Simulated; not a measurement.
# P on Mo(100): the work function

The potential energy of an electron, averaged over planes parallel to the surface, for a clean slab of Mo(100) and one with P on its upper face (PBE). Zero is each slab's Fermi level.

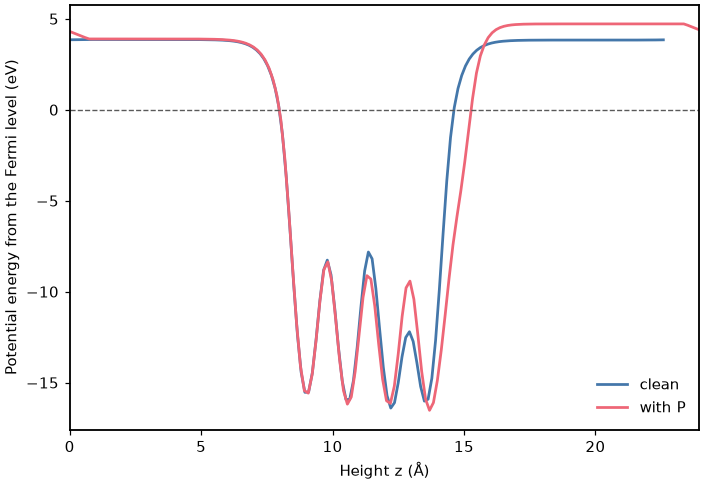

There is one P atom to 19.8 Å² of surface. P raises the work function of the covered face from 3.83 to 4.72 eV; the bare lower face of the same slab stays at 3.89 eV. A rise means that the layer carries a dipole with its negative end outwards, of 0.10 e Å for each adsorbate. The slopes at the cell's edges are the counter-step of the dipole correction.

Values given without a source come from calculations.

Wall times of the underlying runs (PBE, cutoff 420 eV), all on 4 threads of Arm Neoverse N1, shared host:

| run | formula | atoms | k-mesh | wall time |
| --- | --- | --- | --- | --- |
| relaxation of atoms | Mo | 4 | 12×12×1 | 31 s |
| relaxation of atoms and DOS | Mo8P | 18 | 6×6×1 | 5.9 min |
